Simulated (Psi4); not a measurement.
# wB97M-V/def2-SVP run of C4F6 (SMILES FC1=C(F)C(F)(F)C1(F)F)

What is the vertical ionisation energy of C4F6 at wB97M-V/def2-SVP? 

The results are computed with Psi4 1.11.

1 further run of the same task is left out (set aside as unsound or not needed).

### Step 1. The system as given

C4F6: 10 atoms, total charge 0, spin state singlet. As SMILES, `FC1=C(F)C(F)(F)C1(F)F`. The coordinates come from a PBE0-D4/def2-TZVP relaxation.

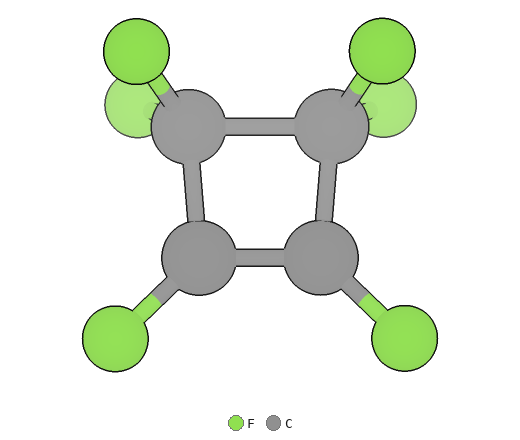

The structure, seen from a chosen angle (fluorine green, carbon grey).

### Step 2. A single-point energy at wB97M-V/def2-SVP

The input, c4f6.json:

```json
{
  "schema_name": "qcschema_input",
  "schema_version": 1,
  "molecule": {
    "schema_name": "qcschema_molecule",
    "schema_version": 2,
    "symbols": ["F", "C", "C", "F", "C", "F", "F", "C", "F", "F"],
    "geometry": [-0.13628705, -4.37704034, 1.44305156, -0.16542662, -2.09721805, 0.52351083, -1.14579764, -1.01765531, -1.53339937, -2.46786894, -1.80952615, -3.44886356, -0.18375697, 1.56633729, -0.90618037, -1.93069539, 3.34194286, -0.44748715, 1.51512571, 2.55768762, -2.50180842, 0.96842795, 0.29778304, 1.51055258, 0.05028561, 1.16108553, 3.70754817, 3.49595554, 0.37660352, 1.65305682],
    "molecular_charge": 0,
    "molecular_multiplicity": 1,
    "fix_symmetry": "c1",
    "fix_com": true,
    "fix_orientation": true
  },
  "driver": "energy",
  "model": {
    "method": "wb97m-v",
    "basis": "def2-SVP"
  },
  "keywords": {
    "puream": true,
    "e_convergence": 1e-09,
    "d_convergence": 1e-08,
    "scf_type": "pk",
    "dft_radial_points": 99,
    "dft_spherical_points": 590
  }
}
```

The run is started by

```console
$ psi4 --qcschema c4f6.json -n 1 --memory 2200MB
```

stdout, cut to the lines that bear on the results:

```text
[...]
  Running in c1 symmetry.
[...]
  Nuclear repulsion =  597.085670754075636
[...]
  Multiplicity = 1
[...]
  Nalpha       = 39
  Nbeta        = 39
[...]
    Number of basis functions: 140
[...]
   @RKS iter   1:  -750.54045265871719    4.19634e-02   3.84562e-03 ADIIS/DIIS
[...]
   @RKS iter  11:  -750.64296444330193   -1.39835e-11   4.35113e-09 DIIS
[...]
    Orbital Energies [Eh]
    ---------------------
    Doubly Occupied:
       1A    -24.983061     2A    -24.982914     3A    -24.950409
       4A    -24.950395     5A    -24.950304     6A    -24.950289
       7A    -10.561363     8A    -10.561361     9A    -10.498068
      10A    -10.497309    11A     -1.421372    12A     -1.409992
      13A     -1.408660    14A     -1.399256    15A     -1.349415
      16A     -1.339104    17A     -1.064615    18A     -0.837265
      19A     -0.827519    20A     -0.753389    21A     -0.747902
      22A     -0.727193    23A     -0.719000    24A     -0.688220
      25A     -0.679016    26A     -0.677209    27A     -0.648283
      28A     -0.623129    29A     -0.607184    30A     -0.603567
      31A     -0.593662    32A     -0.575914    33A     -0.556555
      34A     -0.548293    35A     -0.532147    36A     -0.530317
[...]
  @RKS Final Energy:  -750.64296444330193
   => Energetics <=
    Nuclear Repulsion Energy =            597.0856707540756361
    One-Electron Energy =               -2226.5048824837631400
    Two-Electron Energy =                 940.2562807726660594
    DFT Exchange-Correlation Energy =     -61.7928623331980091
    Empirical Dispersion Energy =           0.0000000000000000
    VV10 Nonlocal Energy =                  0.3128288469175296
    Total Energy =                       -750.6429644433019348
[...]
 Multipole Moments:
 ------------------------------------------------------------------------------------
     Multipole            Electronic (a.u.)      Nuclear  (a.u.)        Total (a.u.)
 ------------------------------------------------------------------------------------
 L = 1.  Multiply by 2.5417464519 to convert [e a0] to [Debye]
 Dipole X            :         -1.7753834            1.5793196           -0.1960638
 Dipole Y            :         -4.2180366            3.7522592           -0.4657774
 Dipole Z            :         -1.3674135            1.2163788           -0.1510347
 Magnitude           :                                                    0.5274477
[...]
```

The result, in JSON:

```text
{
 "driver": "energy",
 "model": {
  "method": "wb97m-v",
  "basis": "def2-SVP"
 },
 "success": true,
 "return_result": -750.6429644433019,
 "properties": {
  "calcinfo_nbasis": 140,
  "calcinfo_nmo": 140,
  "calcinfo_nalpha": 39,
  "calcinfo_nbeta": 39,
  "calcinfo_natom": 10,
  "nuclear_repulsion_energy": 597.0856707540756,
  "return_energy": -750.6429644433019,
  "scf_one_electron_energy": -2226.504882483763,
  "scf_two_electron_energy": 940.2562807726661,
  "scf_vv10_energy": 0.3128288469175296,
  "scf_xc_energy": -61.79286233319801,
  "scf_dipole_moment": [-0.19606378942520464, -0.4657774404626922, -0.15103469880111398],
  "scf_total_energy": -750.6429644433019,
  "scf_iterations": 11
 }
}
```

It took 6.6 min on 1 thread of Intel Xeon Platinum 8259CL at 2.50GHz (Skylake/Cascade Lake), shared host; peak memory 1.5 GiB.

### Step 3. The doublet cation

The input, calc.dat:

```
memory 2200 MB

molecule geom {
  1 2
  F
  C 1 1.300958
  C 2 1.334268 1 134.97406
  F 3 1.300951 2 134.97424 1 -0.00045
  C 3 1.49636 4 130.55078 2 -179.99845
  F 5 1.340289 3 116.49619 4 64.37957
  F 5 1.340293 6 107.59813 3 132.92868
  C 2 1.496356 1 130.55089 3 -179.99437
  F 8 1.340299 2 116.49488 1 -64.37534
  F 8 1.340283 9 107.59815 2 -132.92858
  units angstrom
  symmetry c1
  no_reorient
  no_com
}

set basis def2-SVP
set reference uks
set puream true
set e_convergence 1e-09
set d_convergence 1e-08
set scf_type pk
set dft_radial_points 99
set dft_spherical_points 590
set maxiter 100

energy("wb97m-v")
```

The run is started by

```console
$ psi4 calc.dat calc.out -n 1
```

calc.out, cut to the lines that bear on the results:

```text
[...]
  Running in c1 symmetry.
[...]
  Nuclear repulsion =  597.085645377718492
[...]
  Multiplicity = 2
[...]
  Nalpha       = 39
  Nbeta        = 38
[...]
    Number of basis functions: 140
[...]
   @UKS iter   1:  -750.06598993103239    5.16425e-01   4.11057e-03 ADIIS/DIIS
[...]
   @UKS iter  18:  -750.19531067442540   -1.39835e-11   5.39801e-09 DIIS
[...]
   @S^2 Observed:                7.531363039E-01
[...]
  @UKS Final Energy:  -750.19531067442540
   => Energetics <=
    Nuclear Repulsion Energy =            597.0856453777184925
    One-Electron Energy =               -2207.1571950468955947
    Two-Electron Energy =                 921.0393030391479670
    DFT Exchange-Correlation Energy =     -61.4731699572491408
    Empirical Dispersion Energy =           0.0000000000000000
    VV10 Nonlocal Energy =                  0.3101059128529420
    Total Energy =                       -750.1953106744254001
[...]
 Multipole Moments:
 ------------------------------------------------------------------------------------
     Multipole            Electronic (a.u.)      Nuclear  (a.u.)        Total (a.u.)
 ------------------------------------------------------------------------------------
 L = 1.  Multiply by 2.5417464519 to convert [e a0] to [Debye]
 Dipole X            :         -0.0000225            0.0000241            0.0000016
 Dipole Y            :          0.1794565           -0.3701964           -0.1907399
 Dipole Z            :          0.1796404           -0.3705253           -0.1908849
 Magnitude           :                                                    0.2698495
[...]
```

Wall time 11 min (1 thread of Intel Xeon Platinum 8259CL at 2.50GHz (Skylake/Cascade Lake), shared host); peak memory 1.5 GiB.

### Step 4. What came out

At wB97M-V/def2-SVP:

| quantity | value |
| --- | --- |
| singlet C4F6: total energy | -750.64296 Eh |
| singlet C4F6: dipole moment | 1.34 D |
| singlet C4F6: HOMO energy | -11.12 eV |
| singlet C4F6: LUMO energy | 1.50 eV |
| singlet C4F6: HOMO–LUMO gap | 12.62 eV |
| doublet cation: total energy | -750.19531 Eh |
| doublet cation: HOMO energy (highest over α and β) | -17.48 eV |
| doublet cation: LUMO energy (lowest over α and β) | -12.44 eV |
| doublet cation: ⟨S²⟩ | 0.753 |
| vertical ionisation energy (to the doublet cation) | 12.181 eV |

In words: Removing an electron at fixed nuclei costs 12.18 eV (281 kcal/mol). −ε(HOMO) before ionisation, 11.12 eV, is 1.06 eV below this ionisation energy.
